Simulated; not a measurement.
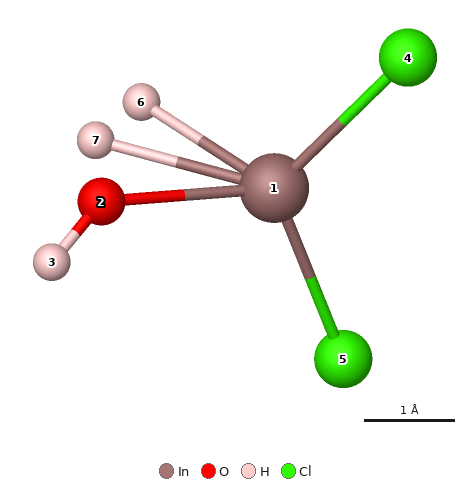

The starting structure (ball-and-stick view, seen at a tilt; atoms are numbered from 1 in the order of the input). Sticks mark near contacts. Bond lengths as drawn: Cl–In 2.33 to 2.34 Å, H–In 2.03 to 2.08 Å, H–O 0.95 Å and In–O 2.09 Å.

Molecular dynamics, with input and output: InH3Cl2O (part 1 of 5)

InH3Cl2O, computed with RHF/def2-SVP.

It belongs to a series of runs on one base structure; here: dynamics from the highest image of the converged band. Figures and captions count atoms from 1; the log counts them from 0 in places.

## The program's output
```
Engine: dft, aarch64-unknown-linux-gnu
Functional definition: HF
  exchange = exact_x
  correlation = 0
1005 factors; integrals over basis functions are off by at most 3.8e-4 eV
mean field evaluation 1: about -32229.2777 eV, gradient 3.6e1 eV
mean field evaluation 2: about -32229.2834 eV, gradient 3.6e1 eV
mean field evaluation 4: about -32232.1954 eV, gradient 2.6e0 eV
mean field evaluation 8: about -32232.2200 eV, gradient 1.9e-4 eV
mean field -32232.21997305 eV, -1184.5122362261 hartree, gradient 1.0e-5 eV, S^2 0.000000; 0 other end points of the search recorded, 0 dependent functions left out
the calculation of the forces begins
reference -32232.21997305 eV, -1184.5122362261 hartree; 33, 33 occupied and 58, 58 virtual orbitals, 1005 factors
md step     0: t =     0.00 fs  T =   100.0 K  F+E_penalty+E_count = -32232.21997305 eV  E_kin = 0.064630 eV  conserved = -32232.15534305 eV  (29 SCF iters)
these checks for a lower state are left out or cut short: starts, cluster_reference, orbital_swaps, neighbouring_geometries, increment
1005 factors; integrals over basis functions are off by at most 3.5e-4 eV
mean field evaluation 16: about -32232.2179 eV, gradient 2.7e-4 eV
mean field -32232.21789009 eV, -1184.5121596788 hartree, gradient 1.1e-5 eV, S^2 0.000000; 0 other end points of the search recorded, 0 dependent functions left out
the calculation of the forces begins
reference -32232.21789009 eV, -1184.5121596788 hartree; 33, 33 occupied and 58, 58 virtual orbitals, 1005 factors
md step     1: t =     0.50 fs  T =    96.8 K  F+E_penalty+E_count = -32232.21789009 eV  E_kin = 0.062580 eV  conserved = -32232.15531001 eV  (27 SCF iters)
[... from here on the SCF iterations and repeated set-up lines of each step are left out, up to the last step ...]
md step     2: t =     1.00 fs  T =    88.2 K  F+E_penalty+E_count = -32232.21221925 eV  E_kin = 0.057003 eV  conserved = -32232.15521606 eV  (28 SCF iters)
md step     3: t =     1.50 fs  T =    76.4 K  F+E_penalty+E_count = -32232.20445554 eV  E_kin = 0.049353 eV  conserved = -32232.15510279 eV  (28 SCF iters)
md step     4: t =     2.00 fs  T =    64.0 K  F+E_penalty+E_count = -32232.19640591 eV  E_kin = 0.041395 eV  conserved = -32232.15501071 eV  (29 SCF iters)
md step     5: t =     2.50 fs  T =    53.5 K  F+E_penalty+E_count = -32232.18954656 eV  E_kin = 0.034582 eV  conserved = -32232.15496428 eV  (29 SCF iters)
md step     6: t =     3.00 fs  T =    45.9 K  F+E_penalty+E_count = -32232.18463520 eV  E_kin = 0.029670 eV  conserved = -32232.15496475 eV  (29 SCF iters)
md step     7: t =     3.50 fs  T =    41.3 K  F+E_penalty+E_count = -32232.18169460 eV  E_kin = 0.026703 eV  conserved = -32232.15499144 eV  (29 SCF iters)
md step     8: t =     4.00 fs  T =    39.2 K  F+E_penalty+E_count = -32232.18034186 eV  E_kin = 0.025330 eV  conserved = -32232.15501230 eV  (29 SCF iters)
md step     9: t =     4.50 fs  T =    39.1 K  F+E_penalty+E_count = -32232.18028597 eV  E_kin = 0.025283 eV  conserved = -32232.15500332 eV  (29 SCF iters)
md step    10: t =     5.00 fs  T =    41.3 K  F+E_penalty+E_count = -32232.18168556 eV  E_kin = 0.026717 eV  conserved = -32232.15496851 eV  (29 SCF iters)
md step    11: t =     5.50 fs  T =    46.6 K  F+E_penalty+E_count = -32232.18506917 eV  E_kin = 0.030125 eV  conserved = -32232.15494412 eV  (29 SCF iters)
md step    12: t =     6.00 fs  T =    55.4 K  F+E_penalty+E_count = -32232.19077901 eV  E_kin = 0.035805 eV  conserved = -32232.15497402 eV  (29 SCF iters)
md step    13: t =     6.50 fs  T =    66.9 K  F+E_penalty+E_count = -32232.19831301 eV  E_kin = 0.043241 eV  conserved = -32232.15507160 eV  (29 SCF iters)
md step    14: t =     7.00 fs  T =    78.8 K  F+E_penalty+E_count = -32232.20612980 eV  E_kin = 0.050927 eV  conserved = -32232.15520234 eV  (29 SCF iters)
md step    15: t =     7.50 fs  T =    88.0 K  F+E_penalty+E_count = -32232.21217656 eV  E_kin = 0.056872 eV  conserved = -32232.15530452 eV  (29 SCF iters)
md step    16: t =     8.00 fs  T =    92.1 K  F+E_penalty+E_count = -32232.21482942 eV  E_kin = 0.059499 eV  conserved = -32232.15533048 eV  (29 SCF iters)
md step    17: t =     8.50 fs  T =    90.3 K  F+E_penalty+E_count = -32232.21363366 eV  E_kin = 0.058361 eV  conserved = -32232.15527310 eV  (29 SCF iters)
md step    18: t =     9.00 fs  T =    84.0 K  F+E_penalty+E_count = -32232.20943454 eV  E_kin = 0.054272 eV  conserved = -32232.15516246 eV  (29 SCF iters)
md step    19: t =     9.50 fs  T =    75.6 K  F+E_penalty+E_count = -32232.20392790 eV  E_kin = 0.048884 eV  conserved = -32232.15504405 eV  (29 SCF iters)
md step    20: t =    10.00 fs  T =    68.1 K  F+E_penalty+E_count = -32232.19895421 eV  E_kin = 0.043998 eV  conserved = -32232.15495604 eV  (30 SCF iters)
md step    21: t =    10.50 fs  T =    63.4 K  F+E_penalty+E_count = -32232.19589645 eV  E_kin = 0.040982 eV  conserved = -32232.15491467 eV  (29 SCF iters)
md step    22: t =    11.00 fs  T =    62.7 K  F+E_penalty+E_count = -32232.19542052 eV  E_kin = 0.040511 eV  conserved = -32232.15490993 eV  (29 SCF iters)
md step    23: t =    11.50 fs  T =    66.1 K  F+E_penalty+E_count = -32232.19763201 eV  E_kin = 0.042721 eV  conserved = -32232.15491098 eV  (29 SCF iters)
md step    24: t =    12.00 fs  T =    73.8 K  F+E_penalty+E_count = -32232.20255888 eV  E_kin = 0.047676 eV  conserved = -32232.15488276 eV  (28 SCF iters)
md step    25: t =    12.50 fs  T =    86.5 K  F+E_penalty+E_count = -32232.21069878 eV  E_kin = 0.055889 eV  conserved = -32232.15481026 eV  (28 SCF iters)
md step    26: t =    13.00 fs  T =   106.0 K  F+E_penalty+E_count = -32232.22324582 eV  E_kin = 0.068523 eV  conserved = -32232.15472288 eV  (28 SCF iters)
md step    27: t =    13.50 fs  T =   134.5 K  F+E_penalty+E_count = -32232.24164264 eV  E_kin = 0.086943 eV  conserved = -32232.15469963 eV  (28 SCF iters)
md step    28: t =    14.00 fs  T =   172.6 K  F+E_penalty+E_count = -32232.26641208 eV  E_kin = 0.111571 eV  conserved = -32232.15484146 eV  (28 SCF iters)
md step    29: t =    14.50 fs  T =   217.4 K  F+E_penalty+E_count = -32232.29572207 eV  E_kin = 0.140508 eV  conserved = -32232.15521429 eV  (28 SCF iters)
md step    30: t =    15.00 fs  T =   261.1 K  F+E_penalty+E_count = -32232.32455439 eV  E_kin = 0.168771 eV  conserved = -32232.15578315 eV  (28 SCF iters)
md step    31: t =    15.50 fs  T =   292.7 K  F+E_penalty+E_count = -32232.34548637 eV  E_kin = 0.189142 eV  conserved = -32232.15634447 eV  (27 SCF iters)
md step    32: t =    16.00 fs  T =   302.5 K  F+E_penalty+E_count = -32232.35200433 eV  E_kin = 0.195503 eV  conserved = -32232.15650181 eV  (27 SCF iters)
md step    33: t =    16.50 fs  T =   291.7 K  F+E_penalty+E_count = -32232.34435986 eV  E_kin = 0.188504 eV  conserved = -32232.15585623 eV  (28 SCF iters)
md step    34: t =    17.00 fs  T =   278.7 K  F+E_penalty+E_count = -32232.33467406 eV  E_kin = 0.180119 eV  conserved = -32232.15455540 eV  (28 SCF iters)
md step    35: t =    17.50 fs  T =   293.8 K  F+E_penalty+E_count = -32232.34353412 eV  E_kin = 0.189892 eV  conserved = -32232.15364242 eV  (28 SCF iters)
md step    36: t =    18.00 fs  T =   356.4 K  F+E_penalty+E_count = -32232.38450310 eV  E_kin = 0.230367 eV  conserved = -32232.15413592 eV  (28 SCF iters)
md step    37: t =    18.50 fs  T =   455.5 K  F+E_penalty+E_count = -32232.45008020 eV  E_kin = 0.294415 eV  conserved = -32232.15566532 eV  (28 SCF iters)
md step    38: t =    19.00 fs  T =   557.2 K  F+E_penalty+E_count = -32232.51702528 eV  E_kin = 0.360087 eV  conserved = -32232.15693793 eV  (28 SCF iters)
md step    39: t =    19.50 fs  T =   630.8 K  F+E_penalty+E_count = -32232.56493533 eV  E_kin = 0.407716 eV  conserved = -32232.15721927 eV  (28 SCF iters)
md step    40: t =    20.00 fs  T =   667.2 K  F+E_penalty+E_count = -32232.58788099 eV  E_kin = 0.431217 eV  conserved = -32232.15666354 eV  (28 SCF iters)
md step    41: t =    20.50 fs  T =   676.8 K  F+E_penalty+E_count = -32232.59316173 eV  E_kin = 0.437416 eV  conserved = -32232.15574622 eV  (28 SCF iters)
md step    42: t =    21.00 fs  T =   680.1 K  F+E_penalty+E_count = -32232.59440327 eV  E_kin = 0.439539 eV  conserved = -32232.15486428 eV  (30 SCF iters)
md step    43: t =    21.50 fs  T =   697.7 K  F+E_penalty+E_count = -32232.60518179 eV  E_kin = 0.450904 eV  conserved = -32232.15427782 eV  (28 SCF iters)
md step    44: t =    22.00 fs  T =   743.4 K  F+E_penalty+E_count = -32232.63461914 eV  E_kin = 0.480457 eV  conserved = -32232.15416200 eV  (28 SCF iters)
md step    45: t =    22.50 fs  T =   819.8 K  F+E_penalty+E_count = -32232.68446400 eV  E_kin = 0.529833 eV  conserved = -32232.15463097 eV  (28 SCF iters)
md step    46: t =    23.00 fs  T =   915.5 K  F+E_penalty+E_count = -32232.74740200 eV  E_kin = 0.591705 eV  conserved = -32232.15569740 eV  (28 SCF iters)
md step    47: t =    23.50 fs  T =  1006.0 K  F+E_penalty+E_count = -32232.80732020 eV  E_kin = 0.650195 eV  conserved = -32232.15712541 eV  (28 SCF iters)
md step    48: t =    24.00 fs  T =  1060.8 K  F+E_penalty+E_count = -32232.84376924 eV  E_kin = 0.685576 eV  conserved = -32232.15819327 eV  (28 SCF iters)
md step    49: t =    24.50 fs  T =  1061.3 K  F+E_penalty+E_count = -32232.84364303 eV  E_kin = 0.685897 eV  conserved = -32232.15774588 eV  (28 SCF iters)
md step    50: t =    25.00 fs  T =  1024.7 K  F+E_penalty+E_count = -32232.81763108 eV  E_kin = 0.662259 eV  conserved = -32232.15537205 eV  (28 SCF iters)
md step    51: t =    25.50 fs  T =  1005.9 K  F+E_penalty+E_count = -32232.80320068 eV  E_kin = 0.650091 eV  conserved = -32232.15310921 eV  (28 SCF iters)
md step    52: t =    26.00 fs  T =  1051.7 K  F+E_penalty+E_count = -32232.83348759 eV  E_kin = 0.679740 eV  conserved = -32232.15374713 eV  (28 SCF iters)
md step    53: t =    26.50 fs  T =  1149.1 K  F+E_penalty+E_count = -32232.89914742 eV  E_kin = 0.742635 eV  conserved = -32232.15651269 eV  (28 SCF iters)
md step    54: t =    27.00 fs  T =  1238.6 K  F+E_penalty+E_count = -32232.95885772 eV  E_kin = 0.800518 eV  conserved = -32232.15833996 eV  (28 SCF iters)
md step    55: t =    27.50 fs  T =  1275.5 K  F+E_penalty+E_count = -32232.98248648 eV  E_kin = 0.824376 eV  conserved = -32232.15811011 eV  (27 SCF iters)
md step    56: t =    28.00 fs  T =  1258.6 K  F+E_penalty+E_count = -32232.97014489 eV  E_kin = 0.813436 eV  conserved = -32232.15670887 eV  (28 SCF iters)
md step    57: t =    28.50 fs  T =  1216.4 K  F+E_penalty+E_count = -32232.94136576 eV  E_kin = 0.786150 eV  conserved = -32232.15521607 eV  (28 SCF iters)
md step    58: t =    29.00 fs  T =  1182.9 K  F+E_penalty+E_count = -32232.91871906 eV  E_kin = 0.764502 eV  conserved = -32232.15421738 eV  (28 SCF iters)
md step    59: t =    29.50 fs  T =  1181.9 K  F+E_penalty+E_count = -32232.91779976 eV  E_kin = 0.763858 eV  conserved = -32232.15394226 eV  (28 SCF iters)
md step    60: t =    30.00 fs  T =  1219.9 K  F+E_penalty+E_count = -32232.94289893 eV  E_kin = 0.788433 eV  conserved = -32232.15446565 eV  (28 SCF iters)
md step    61: t =    30.50 fs  T =  1284.2 K  F+E_penalty+E_count = -32232.98568318 eV  E_kin = 0.829949 eV  conserved = -32232.15573413 eV  (28 SCF iters)
md step    62: t =    31.00 fs  T =  1344.8 K  F+E_penalty+E_count = -32233.02653419 eV  E_kin = 0.869134 eV  conserved = -32232.15739984 eV  (28 SCF iters)
md step    63: t =    31.50 fs  T =  1365.3 K  F+E_penalty+E_count = -32233.04096511 eV  E_kin = 0.882413 eV  conserved = -32232.15855252 eV  (28 SCF iters)
md step    64: t =    32.00 fs  T =  1325.2 K  F+E_penalty+E_count = -32233.01435028 eV  E_kin = 0.856488 eV  conserved = -32232.15786222 eV  (29 SCF iters)
md step    65: t =    32.50 fs  T =  1246.6 K  F+E_penalty+E_count = -32232.96075583 eV  E_kin = 0.805667 eV  conserved = -32232.15508859 eV  (28 SCF iters)
md step    66: t =    33.00 fs  T =  1191.6 K  F+E_penalty+E_count = -32232.92297496 eV  E_kin = 0.770122 eV  conserved = -32232.15285254 eV  (28 SCF iters)
md step    67: t =    33.50 fs  T =  1206.1 K  F+E_penalty+E_count = -32232.93348149 eV  E_kin = 0.779498 eV  conserved = -32232.15398373 eV  (28 SCF iters)
md step    68: t =    34.00 fs  T =  1267.4 K  F+E_penalty+E_count = -32232.97605476 eV  E_kin = 0.819099 eV  conserved = -32232.15695573 eV  (28 SCF iters)
md step    69: t =    34.50 fs  T =  1311.7 K  F+E_penalty+E_count = -32233.00621125 eV  E_kin = 0.847721 eV  conserved = -32232.15849030 eV  (28 SCF iters)
md step    70: t =    35.00 fs  T =  1299.6 K  F+E_penalty+E_count = -32232.99781793 eV  E_kin = 0.839920 eV  conserved = -32232.15789770 eV  (27 SCF iters)
md step    71: t =    35.50 fs  T =  1238.2 K  F+E_penalty+E_count = -32232.95657012 eV  E_kin = 0.800230 eV  conserved = -32232.15634022 eV  (27 SCF iters)
md step    72: t =    36.00 fs  T =  1160.3 K  F+E_penalty+E_count = -32232.90480043 eV  E_kin = 0.749914 eV  conserved = -32232.15488607 eV  (28 SCF iters)
md step    73: t =    36.50 fs  T =  1099.8 K  F+E_penalty+E_count = -32232.86484222 eV  E_kin = 0.710821 eV  conserved = -32232.15402114 eV  (28 SCF iters)
md step    74: t =    37.00 fs  T =  1077.6 K  F+E_penalty+E_count = -32232.85037612 eV  E_kin = 0.696470 eV  conserved = -32232.15390589 eV  (29 SCF iters)
md step    75: t =    37.50 fs  T =  1096.4 K  F+E_penalty+E_count = -32232.86318977 eV  E_kin = 0.708596 eV  conserved = -32232.15459333 eV  (28 SCF iters)
md step    76: t =    38.00 fs  T =  1139.3 K  F+E_penalty+E_count = -32232.89234705 eV  E_kin = 0.736343 eV  conserved = -32232.15600359 eV  (28 SCF iters)
md step    77: t =    38.50 fs  T =  1173.6 K  F+E_penalty+E_count = -32232.91616024 eV  E_kin = 0.758489 eV  conserved = -32232.15767106 eV  (28 SCF iters)
md step    78: t =    39.00 fs  T =  1163.6 K  F+E_penalty+E_count = -32232.91052864 eV  E_kin = 0.752050 eV  conserved = -32232.15847825 eV  (28 SCF iters)
md step    79: t =    39.50 fs  T =  1097.5 K  F+E_penalty+E_count = -32232.86644826 eV  E_kin = 0.709328 eV  conserved = -32232.15711977 eV  (28 SCF iters)
md step    80: t =    40.00 fs  T =  1011.0 K  F+E_penalty+E_count = -32232.80748467 eV  E_kin = 0.653391 eV  conserved = -32232.15409407 eV  (28 SCF iters)
md step    81: t =    40.50 fs  T =   969.1 K  F+E_penalty+E_count = -32232.77900129 eV  E_kin = 0.626309 eV  conserved = -32232.15269261 eV  (29 SCF iters)
md step    82: t =    41.00 fs  T =  1000.2 K  F+E_penalty+E_count = -32232.80116434 eV  E_kin = 0.646426 eV  conserved = -32232.15473811 eV  (28 SCF iters)
md step    83: t =    41.50 fs  T =  1062.9 K  F+E_penalty+E_count = -32232.84449882 eV  E_kin = 0.686976 eV  conserved = -32232.15752273 eV  (27 SCF iters)
md step    84: t =    42.00 fs  T =  1095.6 K  F+E_penalty+E_count = -32232.86638889 eV  E_kin = 0.708091 eV  conserved = -32232.15829765 eV  (28 SCF iters)
md step    85: t =    42.50 fs  T =  1074.5 K  F+E_penalty+E_count = -32232.85166880 eV  E_kin = 0.694444 eV  conserved = -32232.15722496 eV  (37 SCF iters)
md step    86: t =    43.00 fs  T =  1018.4 K  F+E_penalty+E_count = -32232.81382706 eV  E_kin = 0.658200 eV  conserved = -32232.15562687 eV  (27 SCF iters)
md step    87: t =    43.50 fs  T =   962.5 K  F+E_penalty+E_count = -32232.77642443 eV  E_kin = 0.622033 eV  conserved = -32232.15439106 eV  (28 SCF iters)
md step    88: t =    44.00 fs  T =   935.9 K  F+E_penalty+E_count = -32232.75868528 eV  E_kin = 0.604848 eV  conserved = -32232.15383700 eV  (28 SCF iters)
md step    89: t =    44.50 fs  T =   952.2 K  F+E_penalty+E_count = -32232.76942773 eV  E_kin = 0.615391 eV  conserved = -32232.15403717 eV  (27 SCF iters)
md step    90: t =    45.00 fs  T =  1006.3 K  F+E_penalty+E_count = -32232.80539503 eV  E_kin = 0.650400 eV  conserved = -32232.15499463 eV  (27 SCF iters)
md step    91: t =    45.50 fs  T =  1075.2 K  F+E_penalty+E_count = -32232.85145291 eV  E_kin = 0.694902 eV  conserved = -32232.15655129 eV  (28 SCF iters)
md step    92: t =    46.00 fs  T =  1123.2 K  F+E_penalty+E_count = -32232.88401495 eV  E_kin = 0.725946 eV  conserved = -32232.15806864 eV  (27 SCF iters)
md step    93: t =    46.50 fs  T =  1119.9 K  F+E_penalty+E_count = -32232.88202279 eV  E_kin = 0.723771 eV  conserved = -32232.15825205 eV  (27 SCF iters)
md step    94: t =    47.00 fs  T =  1067.9 K  F+E_penalty+E_count = -32232.84632989 eV  E_kin = 0.690202 eV  conserved = -32232.15612779 eV  (28 SCF iters)
md step    95: t =    47.50 fs  T =  1017.8 K  F+E_penalty+E_count = -32232.81111574 eV  E_kin = 0.657828 eV  conserved = -32232.15328757 eV  (28 SCF iters)
md step    96: t =    48.00 fs  T =  1028.7 K  F+E_penalty+E_count = -32232.81805019 eV  E_kin = 0.664831 eV  conserved = -32232.15321938 eV  (29 SCF iters)
md step    97: t =    48.50 fs  T =  1101.9 K  F+E_penalty+E_count = -32232.86814836 eV  E_kin = 0.712128 eV  conserved = -32232.15602016 eV  (28 SCF iters)
md step    98: t =    49.00 fs  T =  1179.4 K  F+E_penalty+E_count = -32232.92045411 eV  E_kin = 0.762216 eV  conserved = -32232.15823823 eV  (28 SCF iters)
md step    99: t =    49.50 fs  T =  1209.0 K  F+E_penalty+E_count = -32232.93954022 eV  E_kin = 0.781373 eV  conserved = -32232.15816680 eV  (28 SCF iters)
md step   100: t =    50.00 fs  T =  1185.5 K  F+E_penalty+E_count = -32232.92287196 eV  E_kin = 0.766162 eV  conserved = -32232.15670949 eV  (28 SCF iters)
md step   101: t =    50.50 fs  T =  1137.8 K  F+E_penalty+E_count = -32232.89050211 eV  E_kin = 0.735339 eV  conserved = -32232.15516298 eV  (28 SCF iters)
md step   102: t =    51.00 fs  T =  1101.0 K  F+E_penalty+E_count = -32232.86574787 eV  E_kin = 0.711555 eV  conserved = -32232.15419291 eV  (27 SCF iters)
md step   103: t =    51.50 fs  T =  1098.3 K  F+E_penalty+E_count = -32232.86383720 eV  E_kin = 0.709859 eV  conserved = -32232.15397862 eV  (28 SCF iters)
md step   104: t =    52.00 fs  T =  1135.1 K  F+E_penalty+E_count = -32232.88816442 eV  E_kin = 0.733641 eV  conserved = -32232.15452390 eV  (27 SCF iters)
md step   105: t =    52.50 fs  T =  1197.9 K  F+E_penalty+E_count = -32232.92997580 eV  E_kin = 0.774218 eV  conserved = -32232.15575790 eV  (27 SCF iters)
md step   106: t =    53.00 fs  T =  1257.4 K  F+E_penalty+E_count = -32232.97000372 eV  E_kin = 0.812635 eV  conserved = -32232.15736881 eV  (28 SCF iters)
md step   107: t =    53.50 fs  T =  1278.0 K  F+E_penalty+E_count = -32232.98445121 eV  E_kin = 0.825980 eV  conserved = -32232.15847077 eV  (28 SCF iters)
md step   108: t =    54.00 fs  T =  1240.5 K  F+E_penalty+E_count = -32232.95943373 eV  E_kin = 0.801721 eV  conserved = -32232.15771300 eV  (28 SCF iters)
md step   109: t =    54.50 fs  T =  1168.3 K  F+E_penalty+E_count = -32232.90998994 eV  E_kin = 0.755090 eV  conserved = -32232.15489990 eV  (28 SCF iters)
md step   110: t =    55.00 fs  T =  1124.0 K  F+E_penalty+E_count = -32232.87925454 eV  E_kin = 0.726436 eV  conserved = -32232.15281805 eV  (28 SCF iters)
md step   111: t =    55.50 fs  T =  1149.7 K  F+E_penalty+E_count = -32232.89727601 eV  E_kin = 0.743050 eV  conserved = -32232.15422598 eV  (28 SCF iters)
md step   112: t =    56.00 fs  T =  1217.1 K  F+E_penalty+E_count = -32232.94384836 eV  E_kin = 0.786598 eV  conserved = -32232.15725040 eV  (29 SCF iters)
md step   113: t =    56.50 fs  T =  1261.1 K  F+E_penalty+E_count = -32232.97360900 eV  E_kin = 0.815049 eV  conserved = -32232.15856030 eV  (28 SCF iters)
md step   114: t =    57.00 fs  T =  1247.0 K  F+E_penalty+E_count = -32232.96362774 eV  E_kin = 0.805930 eV  conserved = -32232.15769798 eV  (28 SCF iters)
md step   115: t =    57.50 fs  T =  1187.9 K  F+E_penalty+E_count = -32232.92371695 eV  E_kin = 0.767718 eV  conserved = -32232.15599937 eV  (27 SCF iters)
md step   116: t =    58.00 fs  T =  1120.1 K  F+E_penalty+E_count = -32232.87848315 eV  E_kin = 0.723906 eV  conserved = -32232.15457706 eV  (27 SCF iters)
md step   117: t =    58.50 fs  T =  1076.8 K  F+E_penalty+E_count = -32232.84982728 eV  E_kin = 0.695942 eV  conserved = -32232.15388487 eV  (29 SCF iters)
md step   118: t =    59.00 fs  T =  1074.9 K  F+E_penalty+E_count = -32232.84873625 eV  E_kin = 0.694728 eV  conserved = -32232.15400785 eV  (29 SCF iters)
md step   119: t =    59.50 fs  T =  1111.5 K  F+E_penalty+E_count = -32232.87325315 eV  E_kin = 0.718350 eV  conserved = -32232.15490274 eV  (28 SCF iters)
```

Timing: the run behind this (7 atoms in its input) took 8.1 min of wall time on one thread of Arm Neoverse V1, with a peak memory of 0.19 GiB. The command was `dft run input.yaml --threads 1 --pin off --max-ram 2048MiB --backend cpu --events-out ev --progress --plain --runs-dir out`. The host was shared with other jobs. The program was a development build.
